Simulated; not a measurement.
# NaH/CaO: short-period superlattices

How do the layer thicknesses change the gap of NaH/CaO? The crystals are NaH rock salt(001) and CaO rock salt(001), on a common net of side 3.422 Å (+0.0 % and +0.2 % against typed lattice constants near PBE's). Layer spacings come from each crystal relaxed along the normal on that net, and the joins take the mean spacing. The stacks are then relaxed. The first steps treat the bulk crystals alone. LDA has lattice constants of its own, so the true strain differs.

Method: LDA DFT, plane waves, PAW files, in the first sound run; inputs show where later runs differ.

### Step 1. The starting structure

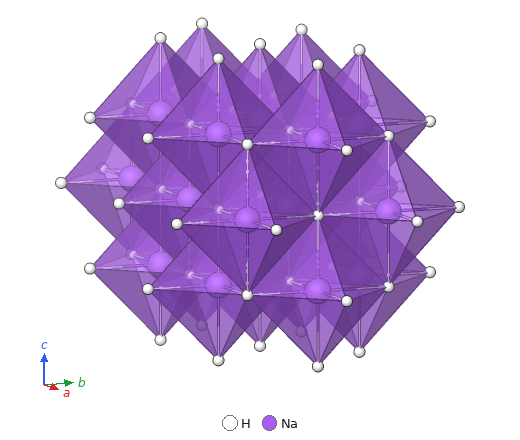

The cell as given, slightly off an axis (hydrogen white, sodium purple). 2×1×1 cells are drawn. This picture shows the conventional cell, with its axes. Some periodic images of atoms are drawn too.

### Step 2. Relaxing along the normal, strain -0.0001, crystal NaH rock salt(001)

The crystal is held to the common net and relaxed along the normal.

Input file input.yaml:

```yaml
crystal:
  lattice:
    - [3.422, 0.0, 0.0]
    - [0.0, 3.422, 0.0]
    - [0.0, 0.0, 4.8403928327]
  atoms:
    - { symbol: H, position: [0.0, 0.0, 0.0] }
    - { symbol: Na, position: [0.5, 0.5, 0.0] }
    - { symbol: H, position: [0.5, 0.5, 0.5] }
    - { symbol: Na, position: [0.0, 0.0, 0.5] }
kpoints:
  mp_grid: { grid: [8, 8, 6] }
scf:
  occupations: { method: fixed }
  max_iter: 120
hamiltonian:
  xc: lda
output: {}
relax:
  f_tol: 0.01
  max_steps: 40
  cell: { fix: [a, b, angles] }
```

Launch:

```console
> dft run input.yaml --threads 4 --pin off --max-ram 10240MiB --backend cpu --events-out ev --progress --plain --runs-dir out
```

Numbers of over 12 decimals in the logs are rounded to 6 here.

The log of the run:

```text
Engine: dft, aarch64-unknown-linux-gnu
Pseudopotentials: kind: paw
Pseudopotential: H, paw, valence charge 1, recommended cutoff 420 eV (normal), H.paw
Pseudopotential: Na, paw, valence charge 9, recommended cutoff 420 eV (normal), Na.paw
Functional definition: SPW92
  exchange = slater_x
  correlation = pw_c
Crystal: 4 atoms, lattice volume = 56.681 Å³
Basis set: ecut = 420 eV, 1093 PW (Γ)
Bands: 14, of which v1, the nominal top of the filled ones, is band 10 counted from 1 (9 counted from 0)
Symmetry: 32 space group operations
Space group: I4/mmm (ITA 139), of the structure as read, at distance tolerance 3.8e-5 Å
k-points: 60 of 384
Non-local potential: H, projectors of the file, l = 0: 2, l = 1: 1
Non-local potential: Na, projectors of the file, l = 0: 3, l = 1: 2, l = 2: 1
PAW form: soft (Blöchl's): semilocal exchange-correlation on the pseudo side does not see the compensation charge
PAW frozen core: Na, regenerated for the run's functional, and the local potential with it (the file was generated under x = pbe(κ = 0.804, μ = 0.219515), c = pbe(β = 0.066725))
PAW one-centre angular grid: H, 110 points (default); XC on 64 Gauss nodes
PAW one-centre angular grid: Na, 110 points (default); XC on 64 Gauss nodes
Initial density: superposition of atomic densities (neutral atoms: chi_scale 0, normalization atom), corrected by the library's trained network
Initial wavefunctions: pseudopotential atomic-orbital guess
Functional: x = slater, c = lda
SCF iter   1: F=—  HF=-2965.366296 eV  |F-HF|=—  |Δ(HF+E_count)|=         —  Δρ=1.17e-2  dr2=6.16e-2  ethr=1.77e-3  ⟨swp⟩=3.8  Hψ=3416  notcnv=0  defer=93
preconditioner: auto → none  [insulator: Δε(μ)=3.226 eV  Ē_g=7.875 eV  n_scr=14 (ndim 8)  ℏωp=9.9 eV  f_vac=0.000  ε∞_Penn≈2.6]
SCF iter   2: F=—  HF=-2965.338346 eV  |F-HF|=—  |Δ(HF+E_count)|=   2.80e-2  Δρ=3.01e-3  dr2=4.61e-3  ethr=3.08e-4  ⟨swp⟩=2.6  Hψ=1734  notcnv=0  defer=89
SCF iter   3: F=—  HF=-2965.336581 eV  |F-HF|=—  |Δ(HF+E_count)|=   1.77e-3  Δρ=1.62e-4  dr2=9.19e-6  ethr=2.31e-5  ⟨swp⟩=2.0  Hψ=1077  notcnv=0  defer=115
SCF iter   4: F=—  HF=-2965.336580 eV  |F-HF|=—  |Δ(HF+E_count)|=   9.85e-7  Δρ=5.35e-5  dr2=4.50e-7  ethr=4.60e-8  ⟨swp⟩=2.6  Hψ=1437  notcnv=0  defer=47
iter 5 did not close the SCF: its close was put off for the readings that it lacked (scf_convergence_deferred on its scf_iter line)
SCF iter   5: F=-2965.336580 eV  HF=-2965.336580 eV  |F-HF|=4.06e-8  |Δ(HF+E_count)|=   7.28e-7  Δρ=1.21e-5  dr2=5.38e-8  ethr=2.25e-9  ⟨swp⟩=3.0  Hψ=1437  notcnv=0  defer=48
SCF iter   6: F=-2965.336580 eV  HF=-2965.336580 eV  |F-HF|=8.19e-11  |Δ(HF+E_count)|=   2.54e-8  Δρ=1.04e-6  dr2=1.63e-10  ethr=2.69e-10  ⟨swp⟩=2.0  Hψ=2961  notcnv=0
SCF 1 converged in 6 iterations: F = -2965.336580 eV  dr2 = 1.63e-10
  greatest PAW one-centre occupation: 0.999 electrons in one spin orbital (limit 2), on the Na atom at site 3 (counted from 0), in its partial waves of l = 0
relax step   1: F+E_penalty+E_count = -2965.33658032 eV  Δ(F+E_penalty+E_count) = +0.000e0 eV  max|allowed force component| = 4.506e-29 eV/Å  Δτ_max = 0.0000 Å  P = -2.167 GPa  Ω = 56.681 Å³  fix = [a, b, alpha, beta, gamma]  reactions: a -2.165, b -2.165 GPa  (6 SCF iters, dr2 threshold 1.00e-7 eV, accepted)
Crystal: 4 atoms, lattice volume = 54.908 Å³
Basis set: ecut = 420 eV, 1067 PW (Γ)
Initial density: handed on by an earlier stage of this run
Initial wavefunctions: those handed on with the density
iter 1 solved again at ethr=1.23e-5 eV; its pass at ethr=3.10e-3 eV (dr2=2.45e-3 eV) is discarded
SCF iter   1: F=—  HF=-2965.354821 eV  |F-HF|=—  |Δ(HF+E_count)|=         —  Δρ=1.98e-3  dr2=2.45e-3  ethr=1.23e-5  ⟨swp⟩=2.0  Hψ=4857  notcnv=0  defer=96
preconditioner: auto → none  [insulator: Δε(μ)=3.479 eV  Ē_g=8.138 eV  n_scr=14 (ndim 8)  ℏωp=10.0 eV  f_vac=0.000  ε∞_Penn≈2.5]
SCF iter   2: F=—  HF=-2965.354027 eV  |F-HF|=—  |Δ(HF+E_count)|=   7.94e-4  Δρ=4.99e-4  dr2=1.71e-4  ethr=1.23e-5  ⟨swp⟩=2.0  Hψ=1070  notcnv=0  defer=113
SCF iter   3: F=—  HF=-2965.353991 eV  |F-HF|=—  |Δ(HF+E_count)|=   3.59e-5  Δρ=1.21e-4  dr2=6.94e-6  ethr=8.53e-7  ⟨swp⟩=2.0  Hψ=954  notcnv=0  defer=5
SCF iter   4: F=-2965.353992 eV  HF=-2965.353992 eV  |F-HF|=5.77e-8  |Δ(HF+E_count)|=   9.04e-7  Δρ=2.65e-5  dr2=2.54e-7  ethr=2.00e-9  ⟨swp⟩=4.0  Hψ=2881  notcnv=0
SCF 2 converged in 4 iterations: F = -2965.353992 eV  dr2 = 2.54e-7
relax step   2: F+E_penalty+E_count = -2965.35399179 eV  Δ(F+E_penalty+E_count) = -1.741e-2 eV  max|allowed force component| = 2.088e-29 eV/Å  Δτ_max = 0.0000 Å  P = -1.480 GPa  Ω = 54.908 Å³  energy of the carried Pulay correction = +6.228e-4 eV  fix = [a, b, alpha, beta, gamma]  reactions: a -1.826, b -1.826 GPa  (4 SCF iters, dr2 threshold 4.00e-7 eV, accepted)
Crystal: 4 atoms, lattice volume = 53.901 Å³
Basis set: ecut = 420 eV, 1051 PW (Γ)
iter 1 solved again at ethr=4.82e-6 eV; its pass at ethr=3.10e-3 eV (dr2=9.64e-4 eV) is discarded
SCF iter   1: F=—  HF=-2965.356545 eV  |F-HF|=—  |Δ(HF+E_count)|=         —  Δρ=1.25e-3  dr2=9.68e-4  ethr=4.82e-6  ⟨swp⟩=1.6  Hψ=4676  notcnv=0  defer=97
preconditioner: auto → none  [insulator: Δε(μ)=3.490 eV  Ē_g=8.210 eV  n_scr=14 (ndim 8)  ℏωp=10.1 eV  f_vac=0.000  ε∞_Penn≈2.5]
SCF iter   2: F=—  HF=-2965.356228 eV  |F-HF|=—  |Δ(HF+E_count)|=   3.17e-4  Δρ=3.17e-4  dr2=6.68e-5  ethr=4.82e-6  ⟨swp⟩=2.0  Hψ=1064  notcnv=0  defer=103
SCF iter   3: F=—  HF=-2965.356214 eV  |F-HF|=—  |Δ(HF+E_count)|=   1.41e-5  Δρ=7.63e-5  dr2=2.55e-6  ethr=3.34e-7  ⟨swp⟩=2.0  Hψ=953  notcnv=0  defer=1
SCF iter   4: F=-2965.356214 eV  HF=-2965.356214 eV  |F-HF|=2.43e-8  |Δ(HF+E_count)|=   3.12e-7  Δρ=1.91e-5  dr2=1.25e-7  ethr=2.00e-9  ⟨swp⟩=4.0  Hψ=2880  notcnv=0
SCF 3 converged in 4 iterations: F = -2965.356214 eV  dr2 = 1.25e-7
relax step   3: F+E_penalty+E_count = -2965.35621393 eV  Δ(F+E_penalty+E_count) = -2.222e-3 eV  max|allowed force component| = 1.606e-29 eV/Å  Δτ_max = 0.0000 Å  P = -0.999 GPa  Ω = 53.901 Å³  energy of the carried Pulay correction = +9.850e-4 eV  fix = [a, b, alpha, beta, gamma]  reactions: a -1.610, b -1.610 GPa  (4 SCF iters, dr2 threshold 4.00e-7 eV, accepted)
[...]
relax step   4: F+E_penalty+E_count = -2965.35628632 eV  Δ(F+E_penalty+E_count) = -7.239e-5 eV  max|allowed force component| = 6.853e-30 eV/Å  Δτ_max = 0.0000 Å  P = -1.099 GPa  Ω = 54.100 Å³  energy of the carried Pulay correction = +9.131e-4 eV  fix = [a, b, alpha, beta, gamma]  reactions: a -1.654, b -1.654 GPa  (3 SCF iters, dr2 threshold 1.26e-7 eV, accepted)
Initial wavefunctions: pseudopotential atomic-orbital guess (no wavefunctions were taken with the density)
iter 1 solved again at ethr=2.35e-7 eV; its pass at ethr=3.10e-3 eV (dr2=4.70e-5 eV) is discarded
SCF iter   1: F=—  HF=-2965.355522 eV  |F-HF|=—  |Δ(HF+E_count)|=         —  Δρ=9.04e-5  dr2=5.05e-7  ethr=2.35e-7  ⟨swp⟩=2.8  Hψ=5496  notcnv=0  defer=92
preconditioner: auto → none  [insulator: Δε(μ)=3.466 eV  Ē_g=8.181 eV  n_scr=14 (ndim 8)  ℏωp=10.1 eV  f_vac=0.000  ε∞_Penn≈2.5]
SCF iter   2: F=—  HF=-2965.355521 eV  |F-HF|=—  |Δ(HF+E_count)|=   1.01e-6  Δρ=4.44e-5  dr2=1.04e-7  ethr=2.52e-9  ⟨swp⟩=1.9  Hψ=1013  notcnv=0  defer=73
SCF iter   3: F=—  HF=-2965.355521 eV  |F-HF|=—  |Δ(HF+E_count)|=   3.35e-7  Δρ=5.17e-6  dr2=2.00e-9  ethr=5.19e-10  ⟨swp⟩=1.8  Hψ=919  notcnv=0  defer=73
SCF iter   4: F=-2965.355521 eV  HF=-2965.355521 eV  |F-HF|=5.00e-12  |Δ(HF+E_count)|=   3.27e-9  Δρ=2.00e-7  dr2=7.72e-12  ethr=1.00e-12  ⟨swp⟩=3.0  Hψ=3448  notcnv=0
SCF 5 converged in 4 iterations: F = -2965.355521 eV  dr2 = 7.72e-12
relax step   5: F+E_penalty+E_count = -2965.35552105 eV  Δ(F+E_penalty+E_count) = +7.653e-4 eV  max|allowed force component| = 1.367e-29 eV/Å  Δτ_max = 0.0000 Å  P = -1.109 GPa  Ω = 54.100 Å³  fix = [a, b, alpha, beta, gamma]  reactions: a -1.659, b -1.659 GPa  stress off target by 7.51e-3 GPa on what of the cell is left free  SCF on the basis re-selected at this cell (its energy is not comparable with the rows above)  (4 SCF iters)
basis re-selected at this cell: Δ(F+E_penalty+E_count) = +7.653e-4 eV, ΔP = -0.009 GPa vs the last step (what re-selecting the basis moved, of the pressure what is left beyond the Pulay correction that the steps carried, after the strain that the cell walked since its last selection, with what the two solves' SCF thresholds leave and, on support functions, any second-order correction that the steps lacked; it is no measure of the basis error at this ecutwfc). The dense FFT grid was sized anew with the basis: this SCF ran on 24×24×32 points, the steps before it on 24×24×36, so part of this shift can come from that change (see relax.cell in the input reference). [rest of the remark cut]
SCF converged after 4 iterations
Free energy (F): -2965.355521 eV
Harris-Foulkes:  -2965.355521 eV  (|F-HF|=5.00e-12)
Internal energy: -2965.355521 eV  (E = F + TS)
E sigma→0 (E₀):  -2965.355521 eV
Fermi energy:    0.948971 eV
--- Per-component energies (eV) ---
  E_band       = -450.976701
  E_kinetic    = 267.181326
  E_local      = -2629.207745  (includes V_loc(G=0)·N_el)
  E_nonlocal   = 235.991058
  E_hartree    = 939.275582
  E_xc         = -93.751886
  E_vxc        = -122.066850  (∫ρ·V_xc dr)
  E_paw        = -489.993856  (= ΣΔE_a)
  E_vpaw       = -81.423913  (= ΣTr[D̂ρ^β])
  E_aug_tail   = -0.001876  (compensation charges beyond the density's cutoff)
  E_ewald      = -1195.129904
  E_core_change = 0.281780  (= ΣΔE_core)
  E_smearing   = -0.000000  (= −TS)
  E_closure    = 0.000000  (closes the sum)
  Σ components = -2965.355521   (vs F -2965.355521, Δ=0.00e0)
--- Forces (eV/Å), atoms counted from 1 ---
  atom   1  H     -0.00000000    -0.00000000     0.00000000
  atom   2  Na     0.00000000     0.00000000     0.00000000
  atom   3  H      0.00000000    -0.00000000     0.00000000
  atom   4  Na     0.00000000     0.00000000     0.00000000
  max |Σ_I F_I| component: 2.49e-29 eV/Å
--- Stress (GPa, compression-positive) ---
       -1.659295       0.000000       0.000000
        0.000000      -1.659295       0.000000
        0.000000       0.000000      -0.007509
  P = ⅓ Tr σ = -1.1087 GPa (-11.087 kbar)
--- Relaxed structure (4 steps of the walk, 4 accepted, 1 SCFs on fresh bases) ---
  F+E_penalty+E_count = -2965.35552105 eV   max|allowed force component| = 1.367e-29 eV/Å   (the final SCF, on the basis selected at the relaxed cell)
  cell:  # Å, volume = 54.0997 Å³
    - [3.422, 0, 0]
    - [0, 3.422, 0]
    - [0, 0, 4.619920]
  atoms:
    - { symbol: H, position: [0, 0, 0] }
    - { symbol: Na, position: [0.500000, 0.500000, 0] }
    - { symbol: H, position: [0.500000, 0.500000, 0.500000] }
    - { symbol: Na, position: [0, 0, 0.500000] }
```

It took 2.3 s on 4 threads of Arm Neoverse V1, shared host; peak memory 0.33 GiB.

Step by step:

```
step  energy less that of the first step (eV)  largest force component (eV/Å)  pressure (GPa)  volume (Å³)
   1                                   0.0000                          0.0000           -2.17        56.68
   2                                  -0.0174                          0.0000           -1.48        54.91
   3                                  -0.0196                          0.0000           -1.00        53.90
   4                                  -0.0197                          0.0000           -1.10        54.10
  5*                                  -0.0189                          0.0000           -1.11        54.10
```

Relaxation steps marked * repeat the geometry before them on a plane-wave basis chosen anew for their cell, so energy and pressure can jump there.

The run keeps the 32 symmetry operations that it works with, so distortions that break them were not tested.

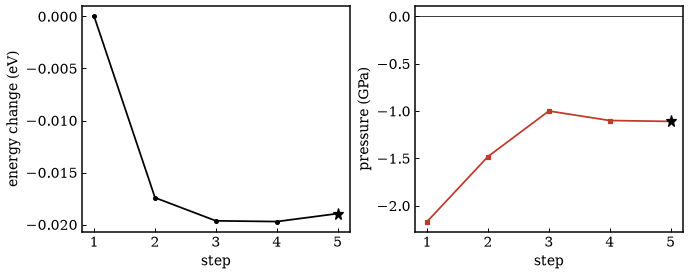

Energy and pressure along the relaxation. Stars mark steps on a basis chosen anew.

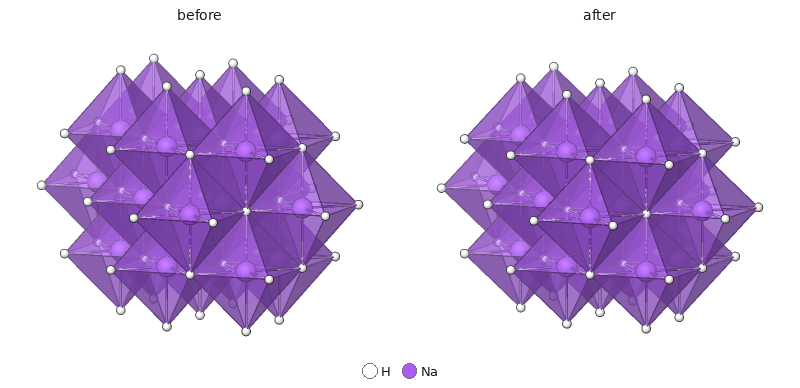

Before and after, at one scale.

```
     cell as run  before  after  change
           a (Å)   3.422  3.422  +0.0 %
           b (Å)   3.422  3.422  +0.0 %
           c (Å)   4.840  4.620  -4.6 %
volume (Å³/atom)   14.17  13.52  -4.6 %
```

Final coordinates:

```cif
data_structure
_symmetry_space_group_name_H-M 'P 1'
_symmetry_Int_Tables_number 1
_cell_length_a 3.4220
_cell_length_b 3.4220
_cell_length_c 4.6199
_cell_angle_alpha 90.000
_cell_angle_beta 90.000
_cell_angle_gamma 90.000
_cell_volume 54.10
loop_
_atom_site_label
_atom_site_type_symbol
_atom_site_fract_x
_atom_site_fract_y
_atom_site_fract_z
_atom_site_occupancy
H1 H 0.00000 0.00000 0.00000 1
Na2 Na 0.50000 0.50000 0.00000 1
H3 H 0.50000 0.50000 0.50000 1
Na4 Na 0.00000 0.00000 0.50000 1
```

Numbers from this step:

- free energy: -2965.3555 eV
- Fermi energy: 0.9490 eV
- pressure: -1.109 GPa

The cell shrank by 4.6 % in volume.

### Step 3. Band edges, strain -0.0001, crystal NaH rock salt(001)

The band edges of this cell are searched, off the mesh as well.

Changes to input.yaml since step 2:

```diff
@@ -4,3 +4,3 @@
     - [0.0, 3.422, 0.0]
-    - [0.0, 0.0, 4.8403928327]
+    - [0.0, 0.0, 4.6199203401]
   atoms:
@@ -12,2 +12,3 @@
   mp_grid: { grid: [8, 8, 6] }
+  band_path: { path: [VBM, CBM], npoints: 24 }
 scf:
@@ -17,6 +18,7 @@
   xc: lda
-output: {}
-relax:
-  f_tol: 0.01
-  max_steps: 40
-  cell: { fix: [a, b, angles] }
+output:
+  eigenvalues: true
+checkpoint:
+  write: NaH.run
+  compress: false
+  write_wavefunctions: false
```

The log of the run:

```text
[...]
Crystal: 4 atoms, lattice volume = 54.100 Å³
Basis set: ecut = 420 eV, 1051 PW (Γ)
Bands: 14, of which v1, the nominal top of the filled ones, is band 10 counted from 1 (9 counted from 0)
Symmetry: 32 space group operations
[...]
k-points: 60 of 384
[...]
SCF iter   1: F=—  HF=-2965.385034 eV  |F-HF|=—  |Δ(HF+E_count)|=         —  Δρ=1.21e-2  dr2=6.16e-2  ethr=1.77e-3  ⟨swp⟩=3.8  Hψ=3416  notcnv=0  defer=92
[...]
SCF iter   6: F=-2965.355521 eV  HF=-2965.355521 eV  |F-HF|=6.14e-11  |Δ(HF+E_count)|=   1.68e-8  Δρ=9.77e-7  dr2=1.37e-10  ethr=1.89e-10  ⟨swp⟩=3.0  Hψ=3477  notcnv=0
SCF 1 converged in 6 iterations: F = -2965.355521 eV  dr2 = 1.37e-10
[...]
NSCF: frozen V_eff on 40 k-points
[...]
SCF converged after 6 iterations
Free energy (F): -2965.355521 eV
[...]
Internal energy: -2965.355521 eV  (E = F + TS)
E sigma→0 (E₀):  -2965.355521 eV
Fermi energy:    0.948975 eV
[...]
--- Band table (eV; the first three rows and the last of 60) ---
  k-point 0: bands = [... 6 lower, -21.2018, -21.1895, -2.9670, 0.8928, 5.7019, 10.4529, 11.1329, 11.1329]
  k-point 1: bands = [... 6 lower, -21.2047, -21.1974, -2.7879, 0.4559, 6.1796, 10.6464, 11.1714, 11.2846]
  k-point 2: bands = [... 6 lower, -21.2126, -21.2126, -2.2682, -0.4816, 7.2791, 10.0092, 11.2263, 11.7431]
  k-point 59: bands = [... 6 lower, -21.2334, -21.2334, 0.8951, 0.8951, 6.6400, 6.6400, 6.6400, 6.6400]
```

It took 1.6 s on 4 threads; peak memory 0.3 GiB; 5.2 s of CPU time.

This step gave:

| Item | Value |
| --- | --- |
| gap on the k-mesh | 3.466 eV |
| gap on path | 3.443 eV, by band count; negative where bands overlap |
| edge places on path | 0, 0.9518 1/A along the path |

Electronic bands along the path, in eV, zero at the Fermi level (highest filled level under fixed occupations); # counts the bands kept:

```
point     #1     #2    #3    #4     #5
  VBM  -3.08   0.02  5.56  6.27   8.37
  CBM  -0.95  -0.95  3.47  3.47  10.83
```

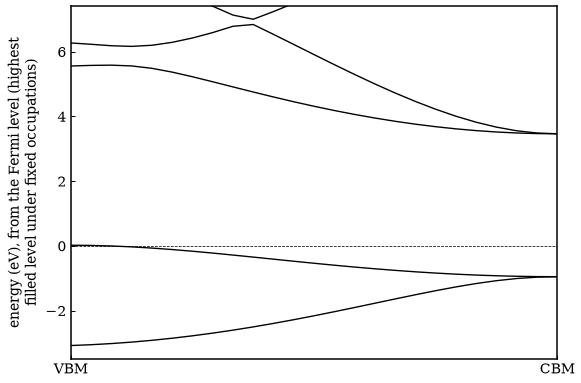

Electronic bands along the path.

The searched edges give 3.44 eV, under the 3.47 eV of the mesh, which misses an edge.

[end of part 1 of 4]

[Logs are printed without paths, hosts, clocks, repeated set-up lines and the standing remarks that a program may print on its own settings, such as how far it seeks lower states.]

[Hosts, paths, dates, database ids (printed as entryN), source tags and the programs' standing remarks are cut or masked in the printed files.]
